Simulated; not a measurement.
## Al(111) / 3 × (3 Pd(111), 3 Al(111)) / Al(111): do interface resistances add?

Do coherent reflections add up in Al(111) / 3 × (3 Pd(111), 3 Al(111)) / Al(111)?

Program: an electronic-structure code. Level of theory: plane-wave DFT, PBE, PAW files; ballistic transport by layer matching (Landauer), zero bias; PAW set soft_1. Results are calculated unless marked as measured.

## Step 1: The structure

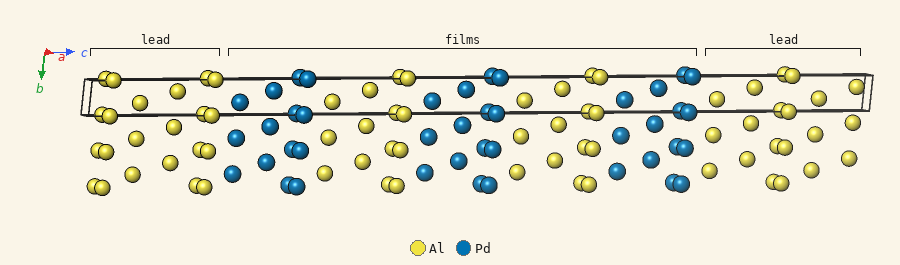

The starting structure, seen from the side, with the c axis across the page (aluminium yellow, palladium blue). 1×3×1 cells are drawn. Some periodic images of atoms are drawn too.

The cell holds 24 atoms: 15 Al and 9 Pd. Its edges and angles: a = 2.862 Å, b = 2.862 Å, c = 53.720 Å, α = 90.0°, β = 90.0°, γ = 120.0°. It derives from Al and Pd. Regions: lead, 9 atoms (9 Al); films, 15 atoms (9 Pd and 6 Al). The structure is stacked along c, and the current runs across the ab planes.

## Step 2: With 3 films

The film is laid into the lead at the lead's in-plane lattice, and the cell closes on the lead's own image. The mesh across the current, 30×30, is finer than the density's, because channels open and close sharply across the zone. Energies from -1 to 1 eV in steps of 0.036 eV cover the slope of the Fermi function at 300 K, so the program can form a conductance.

Input file input.yaml:

```yaml
crystal:
  lattice:
    - [2.862347037, 0.0, 0.0]
    - [-1.4311735185, 2.4788652485, 0.0]
    - [0.0, 0.0, 53.7197782093]
  atoms:
    - { symbol: Al, position: [0.0, 0.0, 0.021752664] }
    - { symbol: Al, position: [0.3333333333, 0.6666666667, 0.0652579919] }
    - { symbol: Al, position: [0.6666666667, 0.3333333333, 0.1087633199] }
    - { symbol: Al, position: [0.0, 0.0, 0.1522686479] }
    - { symbol: Pd, position: [0.3333333333, 0.6666666667, 0.1933224274] }
    - { symbol: Pd, position: [0.6666666667, 0.3333333333, 0.2319246586] }
    - { symbol: Pd, position: [0.0, 0.0, 0.2705268898] }
    - { symbol: Al, position: [0.3333333333, 0.6666666667, 0.3115806694] }
    - { symbol: Al, position: [0.6666666667, 0.3333333333, 0.3550859973] }
    - { symbol: Al, position: [0.0, 0.0, 0.3985913253] }
    - { symbol: Pd, position: [0.3333333333, 0.6666666667, 0.4396451048] }
    - { symbol: Pd, position: [0.6666666667, 0.3333333333, 0.478247336] }
    - { symbol: Pd, position: [0.0, 0.0, 0.5168495672] }
    - { symbol: Al, position: [0.3333333333, 0.6666666667, 0.5579033468] }
    - { symbol: Al, position: [0.6666666667, 0.3333333333, 0.6014086747] }
    - { symbol: Al, position: [0.0, 0.0, 0.6449140027] }
    - { symbol: Pd, position: [0.3333333333, 0.6666666667, 0.6859677823] }
    - { symbol: Pd, position: [0.6666666667, 0.3333333333, 0.7245700134] }
    - { symbol: Pd, position: [0.0, 0.0, 0.7631722446] }
    - { symbol: Al, position: [0.3333333333, 0.6666666667, 0.8042260242] }
    - { symbol: Al, position: [0.6666666667, 0.3333333333, 0.8477313521] }
    - { symbol: Al, position: [0.0, 0.0, 0.8912366801] }
    - { symbol: Al, position: [0.3333333333, 0.6666666667, 0.9347420081] }
    - { symbol: Al, position: [0.6666666667, 0.3333333333, 0.978247336] }
kpoints:
  mp_grid: { grid: [15, 15, 1] }
hamiltonian:
  xc: pbe
  pseudopotentials: { kind: paw, paw: { folder: soft_1 } }
scf:
  occupations: { method: fermi_dirac, width: 0.1 }
output:
  transmission: { leads: [[0, 1]], kmesh: [30, 30], e_range: [-1.0, 1.0], de: 0.036 }
  write_potential: true
  write_density: true
  volumetric_format: npy
  elf: true
```

The run is started by

```console
dft run input.yaml --threads 4 --pin off --max-ram 8192MiB --backend cpu --events-out ev --progress --plain --runs-dir out
```

Numbers of over 12 decimals in the logs are rounded to 6 here.

What it wrote:

```text
Engine: dft, x86_64-unknown-linux-gnu
Pseudopotentials: kind: paw
Pseudopotential: Al, paw, valence charge 3, recommended cutoff 420 eV (normal), soft_1/Al.paw
Pseudopotential: Pd, paw, valence charge 18, recommended cutoff 420 eV (normal), soft_1/Pd.paw
Functional definition: PBE
  parameter kappa = 0.804
  parameter beta = 0.066725
  exchange = pbe_x(kappa = kappa, mu = beta*pi^2/3)
  correlation = pbe_c(beta = beta)
Crystal: 24 atoms, lattice volume = 381.162 Å³
Basis set: ecut = 420 eV, 7499 PW (Γ)
Bands: 128, of which v1, the nominal top of the filled ones, is band 104 counted from 1 (103 counted from 0)
Symmetry: 12 space group operations
Space group: P-3m1 (ITA 164), of the structure as read, at distance tolerance 7.3e-5 Å
k-points: 27 of 225
Non-local potential: Al, projectors of the file, l = 0: 2, l = 1: 2, l = 2: 1
Non-local potential: Pd, projectors of the file, l = 0: 2, l = 1: 2, l = 2: 2, l = 3: 1
PAW form: soft (Blöchl's): semilocal exchange-correlation on the pseudo side does not see the compensation charge
PAW one-centre angular grid: Al, 110 points (default); XC on 64 Gauss nodes
PAW one-centre angular grid: Pd, 590 points (default); XC on 64 Gauss nodes
Initial density: superposition of atomic densities (chi_scale 0.1, normalization cell, long waves of neutral atoms (reshape's long-wave potential 31.63 eV rms, cloud 2.60 Å wide))
Initial wavefunctions: pseudopotential atomic-orbital guess
Functional: x = pbe(κ = 0.804, μ = 0.219515), c = pbe(β = 0.066725)
SCF iter   1: F=—  HF=-70909.078182 eV  |F-HF|=—  |Δ(HF+E_count)|=         —  Δρ=3.21e-1  dr2=9.74e3  ethr=3.10e-3  ⟨swp⟩=6.7  Hψ=14859  notcnv=0  defer=8
preconditioner: auto → Kerker (q_TF=auto, 2.464 Å⁻¹)  [metal: Δε(μ)=0.003 eV  Ē_g=5.581 eV  σ=0.100 eV  W_gap=0.01  n_scr=42 (ndim 8)  ℏωp=22.1 eV  f_vac=0.000  D(μ)=19.70/eV (n_scr^D=226)]
SCF iter   2: F=—  HF=-70836.703953 eV  |F-HF|=—  |Δ(HF+E_count)|=    7.24e1  Δρ=1.11e-1  dr2=1.72e3  ethr=3.10e-3  ⟨swp⟩=4.6  Hψ=8763  notcnv=0  defer=36
SCF iter   3: F=—  HF=-70823.423547 eV  |F-HF|=—  |Δ(HF+E_count)|=    1.33e1  Δρ=2.48e-2  dr2=3.66e1  ethr=3.10e-3  ⟨swp⟩=4.4  Hψ=6955  notcnv=0  defer=67
SCF iter   4: F=—  HF=-70822.570458 eV  |F-HF|=—  |Δ(HF+E_count)|=   8.53e-1  Δρ=1.42e-2  dr2=1.43e1  ethr=3.10e-3  ⟨swp⟩=2.7  Hψ=6500  notcnv=0  defer=114
SCF iter   5: F=—  HF=-70822.431066 eV  |F-HF|=—  |Δ(HF+E_count)|=   1.39e-1  Δρ=2.11e-3  dr2=5.95e-1  ethr=3.10e-3  ⟨swp⟩=1.1  Hψ=3310  notcnv=0  defer=114
SCF iter   6: F=—  HF=-70822.420366 eV  |F-HF|=—  |Δ(HF+E_count)|=   1.07e-2  Δρ=9.01e-4  dr2=8.43e-3  ethr=2.88e-4  ⟨swp⟩=1.5  Hψ=3802  notcnv=0  defer=144
SCF iter   7: F=—  HF=-70822.419627 eV  |F-HF|=—  |Δ(HF+E_count)|=   7.39e-4  Δρ=2.64e-4  dr2=7.55e-4  ethr=4.07e-6  ⟨swp⟩=2.5  Hψ=4740  notcnv=0  defer=144
SCF iter   8: F=—  HF=-70822.419605 eV  |F-HF|=—  |Δ(HF+E_count)|=   2.28e-5  Δρ=6.35e-5  dr2=4.60e-5  ethr=3.65e-7  ⟨swp⟩=1.3  Hψ=3441  notcnv=0  defer=144
SCF iter   9: F=—  HF=-70822.419697 eV  |F-HF|=—  |Δ(HF+E_count)|=   9.21e-5  Δρ=1.25e-5  dr2=8.76e-6  ethr=2.22e-8  ⟨swp⟩=1.9  Hψ=4637  notcnv=0  defer=144
SCF iter  10: F=—  HF=-70822.419697 eV  |F-HF|=—  |Δ(HF+E_count)|=   2.87e-8  Δρ=2.91e-6  dr2=5.30e-7  ethr=4.23e-9  ⟨swp⟩=1.0  Hψ=3307  notcnv=0  defer=144
SCF iter  11: F=-70822.419696 eV  HF=-70822.419697 eV  |F-HF|=7.63e-8  |Δ(HF+E_count)|=   3.78e-9  Δρ=1.05e-6  dr2=7.74e-8  ethr=4.83e-11  ⟨swp⟩=12.3  Hψ=12214  notcnv=0
SCF 1 converged in 11 iterations: F = -70822.419696 eV  dr2 = 7.74e-8
  greatest PAW one-centre occupation: 0.999 electrons in one spin orbital (limit 2), on the Pd atom at site 11 (counted from 0), in its partial waves of l = 0
transmission: 686 of 6825 steps passed
transmission: 1365 of 6825 steps passed
[...]
transmission: 6825 of 6825 steps passed
SCF converged after 11 iterations
Free energy (F): -70822.419696 eV
Harris-Foulkes:  -70822.419697 eV  (|F-HF|=7.63e-8)
Internal energy: -70821.938772 eV  (E = F + TS)
E sigma→0 (E₀):  -70822.179234 eV
Entropy (-TS):   -0.480925 eV (-20.039 meV/atom)
Fermi energy:    12.011237 eV
--- Per-component energies (eV) ---
  E_band       = -2167.588276
  E_kinetic    = 4379.645942
  E_local      = -255961.159124  (includes V_loc(G=0)·N_el)
  E_nonlocal   = 3483.891209
  E_hartree    = 125920.207848
  E_xc         = -1814.102388
  E_vxc        = -2017.189091  (∫ρ·V_xc dr)
  E_paw        = -41339.304299  (= ΣΔE_a)
  E_vpaw       = -3893.355808  (= ΣTr[D̂ρ^β])
  E_aug_tail   = 0.002086  (compensation charges beyond the density's cutoff)
  E_ewald      = 94508.879954
  E_smearing   = -0.480925  (= −TS)
  E_closure    = 0.000000  (closes the sum)
  Σ components = -70822.419696   (vs F -70822.419696, Δ=0.00e0)
--- Band table (eV; the first three rows and the last of 27) ---
  k-point 0: bands = [... 100 lower, 11.5382, 11.6394, 11.6394, 11.6394, 11.6394, 11.6406, 11.6406, 12.1089, ... 20 higher]
  k-point 1: bands = [... 100 lower, 11.0838, 11.5763, 11.6516, 11.6516, 11.6528, 11.7129, 12.2717, 12.3304, ... 20 higher]
  k-point 2: bands = [... 100 lower, 11.2972, 11.6834, 11.6834, 11.6846, 11.7777, 12.0867, 12.7025, 13.0258, ... 20 higher]
  k-point 26: bands = [... 100 lower, 10.8993, 10.9141, 11.6775, 11.6878, 11.6972, 11.8626, 11.8626, 11.9281, ... 20 higher]
--- Transmission ---
  basis      : 61 plane waves across, 75 finite elements along
  points     : 91, standing for a mesh of 30 x 30
  filling    : by the input's occupations and mesh, since the crystals that have channels conduct as metals do. If one of these is a semiconductor, that mesh has misplaced its level
  energies   : 56 from -1.000000 to 0.980000 eV about the Fermi level, 0.036000 eV apart; the leads are filled to 0.000000 eV, and channels, transmission and decay are at 0.008000 eV
  crystal 0  : Al1, at the sites [0, 1], period 2.3371 Å, over 21.03 Å; its Hamiltonian steps by up to 7.9 meV
    offset         : up to 0.0000 Å between an atom of the period and one for which it stands
    filled         : 20.5 meV over the level at which it is neutral
    channels       : 1.354444e0 a spin
    conductance    : 1.4776e15 S/m² at 300 K; may be off by some 0.0 % by where its bands' edges are placed, 3.8 % from the k-mesh, 0.4 % from the distance to neutral
    slowest decay  : 0.0644 /Å at (0.3000, 0.3000)
  junction   : crystal 0 to crystal 0, -0.70 to 50.68 Å
    transmission   : 5.257169e-1 a spin
    conductance    : 5.8121e14 S/m² at 300 K (5.8126e14 on every other point, 5.8122e14 on every other energy)
    error estimate : 0.0 % from the energy spacing and 0.0 % from band edges of the leads and from resonances (wavevectors taken as independent; lower de), 5.1 % from the k-mesh, 5.6 % from the steps of its leads' Hamiltonians or their offsets (lay more layers), 1.0 % from the distance to neutral
    resistance     : 1.0438e-3 Ω µm² beyond half of each lead's own
```

The job ended after 2.6 min (4 threads of AMD EPYC 7B13 (Zen 3), shared host; peak memory 1.7 GiB).

This step gave:

```
free energy                                                                : -70822.4197 eV
energy at zero smearing                                                    : -70822.1792 eV
Fermi energy                                                               : 12.01 eV
cell area                                                                  : 7.095 Å²
step of the lead's potential                                               : 7.9 meV
ballistic conductance of the lead                                          : 1.48e15 S/m²
estimated errors of the lead's conductance                                 : 0, 3.8, 0.4 % (band edges, k-mesh, distance from neutral)
lead conductance per cell                                                  : 1.353 G₀
conductance of the junction                                                : 5.81e14 S/m²
junction conductance per cell                                              : 0.5322 G₀
estimated errors of the junction's conductance                             : 0, 0, 5.1, 5.6, 1 % (energy step, band edges, k-mesh, leads' steps, distance from neutral)
area resistance that the stack adds (contact term taken off, spin by spin) : 1.044 fΩ m²
```

Per spin. The transmission, zone mean by energy, zero at the Fermi level:

```tsv
energy (eV)	transmission, zone mean
-1.000	0.523
-0.964	0.557
-0.892	0.478
-0.784	0.401
-0.640	0.387
-0.532	0.382
-0.424	0.431
-0.316	0.493
-0.172	0.520
-0.136	0.559
-0.064	0.581
0.008	0.526
0.044	0.523
0.152	0.519
0.260	0.556
0.296	0.549
0.404	0.513
0.512	0.520
0.620	0.535
0.764	0.549
0.800	0.570
0.872	0.548
0.980	0.557
```

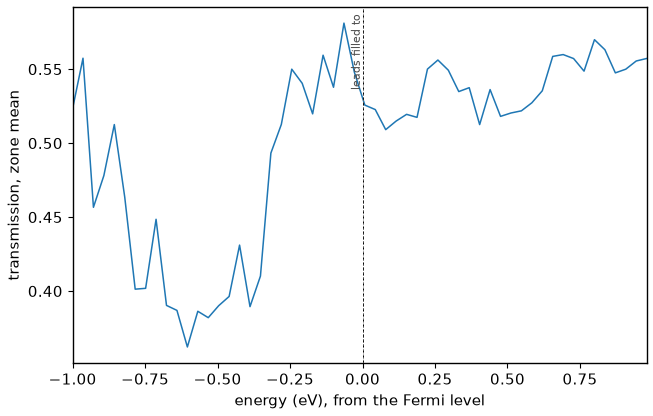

Transmission, zone mean against energy.

Per spin. The open channels, zone mean, lead by energy, zero at the Fermi level:

```tsv
energy (eV)	open channels, zone mean, lead
-1.000	1.25
-0.892	1.27
-0.784	1.25
-0.712	1.27
-0.604	1.28
-0.496	1.25
-0.388	1.27
-0.316	1.31
-0.208	1.26
-0.100	1.33
0.008	1.35
0.116	1.39
0.188	1.42
0.296	1.44
0.404	1.44
0.512	1.47
0.584	1.49
0.692	1.47
0.800	1.52
0.908	1.55
```

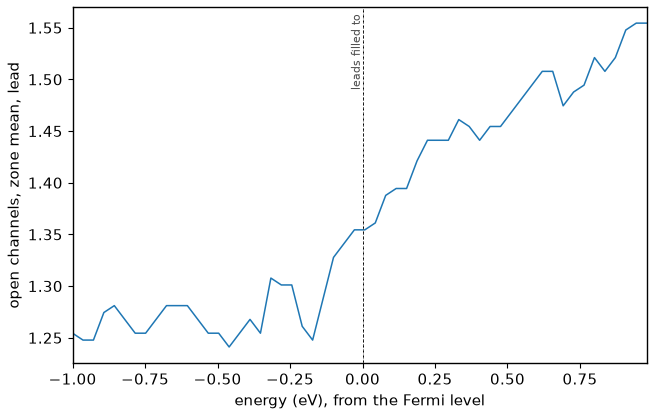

Open channels, zone mean, lead against energy.

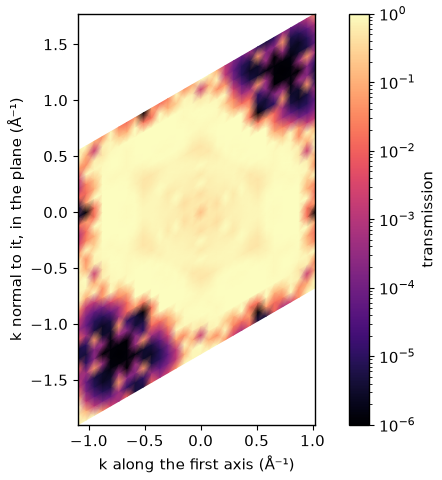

Transmission over k1 and k2. At 0.0080 eV from the Fermi level.

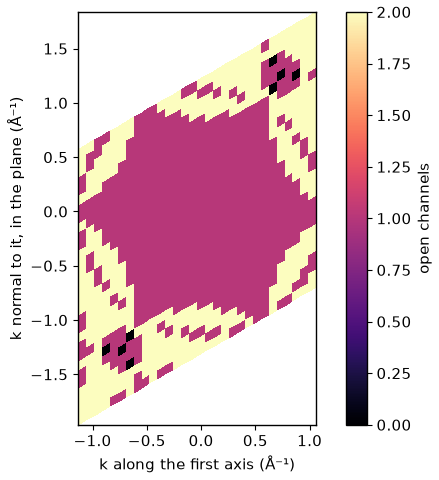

Open channels over k1 and k2. At 0.0080 eV from the Fermi level.

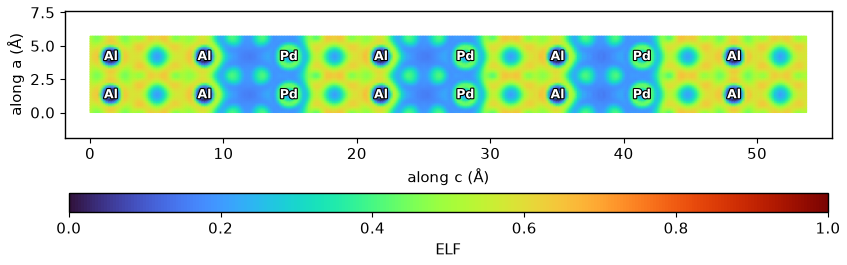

ELF in the ca plane at fractional y = 0.000, with atoms of Al and Pd within 0.2 Å of it. It is the smooth field of the valence electrons, not physical close to the nuclei. The map starts off the cell's origin, so that atoms lie inside it.

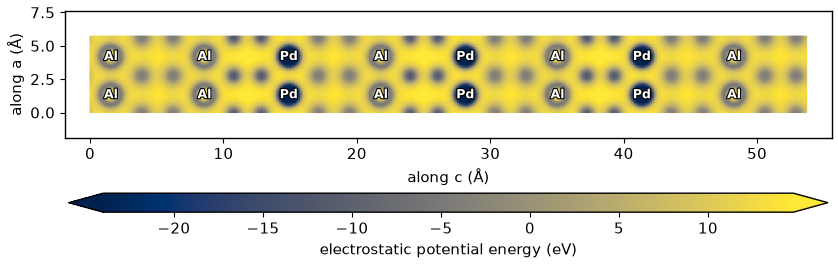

Electrostatic potential energy in the ca plane at fractional y = 0.000, with atoms of Al and Pd within 0.2 Å of it. With pseudopotentials it is smooth inside the atoms' cores, unlike the true potential. The map starts off the cell's origin, so that atoms lie inside it.

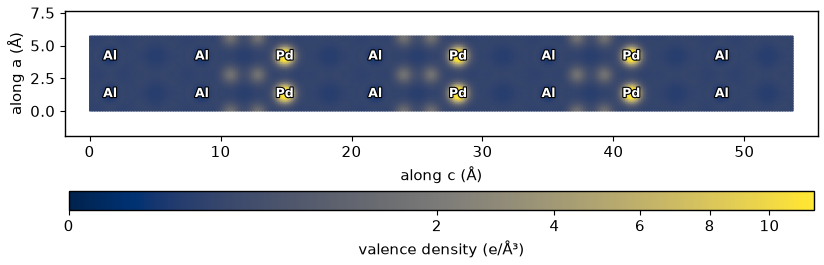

Valence density in the ca plane at fractional y = 0.000, with atoms of Al and Pd within 0.2 Å of it. It is the smooth field of the valence electrons, not physical close to the nuclei. The map starts off the cell's origin, so that atoms lie inside it. The colour scale is stretched toward low values.

The lead's potential steps by 7.9 meV from period to period, small in itself. The program estimates the junction's conductance to 5.1 % from the k-mesh, 1 % from the leads' distance from neutral and 5.6 % from their steps.

By hand: 1/G − 1/G_lead = 1/0.5812 − 1/1.478 = 1.04 fΩ m² with G in 10¹⁵ S/m².

## Step 3: With 4 films, bilayers 4

The stack now holds 4 films; the k-mesh follows the cell, and the energies span -0.27 to 0.27 eV.

System of this step: Al(111) / 4 × (3 Pd(111), 3 Al(111)) / Al(111). The cell holds 30 atoms: 18 Al and 12 Pd. Its edges and angles: a = 2.862 Å, b = 2.862 Å, c = 66.952 Å, α = 90.0°, β = 90.0°, γ = 120.0°. It derives from Al and Pd. Regions: lead, 9 atoms (9 Al); films, 21 atoms (12 Pd and 9 Al). The structure is stacked along c, and the current runs across the ab planes.

Input file input.yaml:

```yaml
crystal:
  lattice:
    - [2.862347037, 0.0, 0.0]
    - [-1.4311735185, 2.4788652485, 0.0]
    - [0.0, 0.0, 66.9521778074]
  atoms:
    - { symbol: Al, position: [0.0, 0.0, 0.0174534768] }
    - { symbol: Al, position: [0.3333333333, 0.6666666667, 0.0523604305] }
    - { symbol: Al, position: [0.6666666667, 0.3333333333, 0.0872673842] }
    - { symbol: Al, position: [0.0, 0.0, 0.1221743379] }
    - { symbol: Pd, position: [0.3333333333, 0.6666666667, 0.1551142661] }
    - { symbol: Pd, position: [0.6666666667, 0.3333333333, 0.1860871689] }
    - { symbol: Pd, position: [0.0, 0.0, 0.2170600718] }
    - { symbol: Al, position: [0.3333333333, 0.6666666667, 0.25] }
    - { symbol: Al, position: [0.6666666667, 0.3333333333, 0.2849069537] }
    - { symbol: Al, position: [0.0, 0.0, 0.3198139074] }
    - { symbol: Pd, position: [0.3333333333, 0.6666666667, 0.3527538356] }
    - { symbol: Pd, position: [0.6666666667, 0.3333333333, 0.3837267384] }
    - { symbol: Pd, position: [0.0, 0.0, 0.4146996412] }
    - { symbol: Al, position: [0.3333333333, 0.6666666667, 0.4476395695] }
    - { symbol: Al, position: [0.6666666667, 0.3333333333, 0.4825465232] }
    - { symbol: Al, position: [0.0, 0.0, 0.5174534768] }
    - { symbol: Pd, position: [0.3333333333, 0.6666666667, 0.5503934051] }
    - { symbol: Pd, position: [0.6666666667, 0.3333333333, 0.5813663079] }
    - { symbol: Pd, position: [0.0, 0.0, 0.6123392107] }
    - { symbol: Al, position: [0.3333333333, 0.6666666667, 0.645279139] }
    - { symbol: Al, position: [0.6666666667, 0.3333333333, 0.6801860926] }
    - { symbol: Al, position: [0.0, 0.0, 0.7150930463] }
    - { symbol: Pd, position: [0.3333333333, 0.6666666667, 0.7480329746] }
    - { symbol: Pd, position: [0.6666666667, 0.3333333333, 0.7790058774] }
    - { symbol: Pd, position: [0.0, 0.0, 0.8099787802] }
    - { symbol: Al, position: [0.3333333333, 0.6666666667, 0.8429187085] }
    - { symbol: Al, position: [0.6666666667, 0.3333333333, 0.8778256621] }
    - { symbol: Al, position: [0.0, 0.0, 0.9127326158] }
    - { symbol: Al, position: [0.3333333333, 0.6666666667, 0.9476395695] }
    - { symbol: Al, position: [0.6666666667, 0.3333333333, 0.9825465232] }
kpoints:
  mp_grid: { grid: [15, 15, 1] }
hamiltonian:
  xc: pbe
  pseudopotentials: { kind: paw, paw: { folder: soft_1 } }
scf:
  occupations: { method: fermi_dirac, width: 0.1 }
output:
  transmission:
    leads: [[0, 1]]
    kmesh: [30, 30]
    e_range: [-0.27, 0.27]
    de: 0.036
  write_potential: true
  write_density: true
  volumetric_format: npy
```

What it wrote:

```text
[...]
Crystal: 30 atoms, lattice volume = 475.051 Å³
Basis set: ecut = 420 eV, 9343 PW (Γ)
Bands: 165, of which v1, the nominal top of the filled ones, is band 135 counted from 1 (134 counted from 0)
Symmetry: 12 space group operations
[...]
k-points: 27 of 225
[...]
--- Transmission ---
  basis      : 61 plane waves across, 92 finite elements along
  points     : 91, standing for a mesh of 30 x 30
[...]
filled         : 19.8 meV over the level at which it is neutral
    channels       : 1.354444e0 a spin
[...]
slowest decay  : 0.0623 /Å at (0.3000, 0.3000)
  junction   : crystal 0 to crystal 0, -0.70 to 63.92 Å
    transmission   : 5.090029e-1 a spin
[...]
resistance     : 1.0708e-3 Ω µm² beyond half of each lead's own
[key lines of the parts left out:]
SCF converged after 11 iterations
Free energy (F): -93354.866559 eV
Fermi energy:    12.296523 eV
```

Run time: 2.2 min. Hardware: 4 threads; peak memory 2.5 GiB.

Numbers from this step:

```
free energy                                                                : -93354.8666 eV
energy at zero smearing                                                    : -93354.5556 eV
Fermi energy                                                               : 12.30 eV
conductance of the junction                                                : 5.72e14 S/m²
junction conductance per cell                                              : 0.5240 G₀
estimated errors of the junction's conductance                             : 0.3, 0, 5.7, 7.3, 1 % (energy step, band edges, k-mesh, leads' steps, distance from neutral)
area resistance that the stack adds (contact term taken off, spin by spin) : 1.071 fΩ m²
```

Per spin. Transmission, zone mean against energy, zero at the Fermi level:

```tsv
energy (eV)	transmission, zone mean
-0.270	0.521
-0.234	0.535
-0.198	0.527
-0.162	0.517
-0.126	0.541
-0.090	0.536
-0.054	0.542
-0.018	0.528
0.018	0.509
0.054	0.517
0.090	0.498
0.126	0.459
0.162	0.485
0.198	0.528
0.234	0.527
0.270	0.521
```

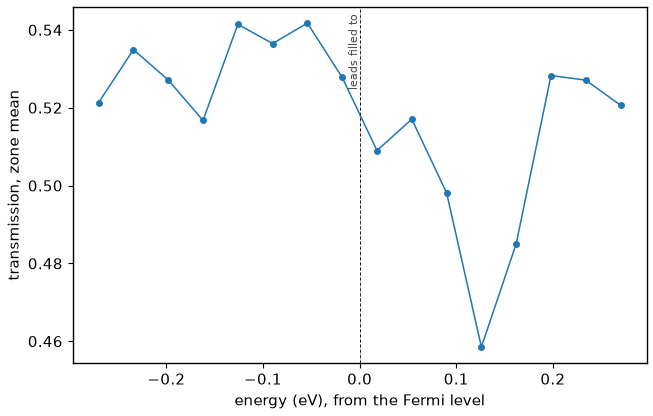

Transmission, zone mean against energy.

The conductance of the junction is 5.7e14 S/m², 1.6 % under the 5.8e14 S/m² of the last finished run, within the error estimates, leads' steps apart, of 5.1 and 5.7 %.

(Continued in part 2 of 2.)

[Logs are printed without paths, hosts, clocks, repeated set-up lines and the standing remarks that a program may print on its own settings, such as how far it seeks lower states.]

[Hosts, paths, dates, database ids (printed as entryN), source tags and the programs' standing remarks are cut or masked in the printed files.]
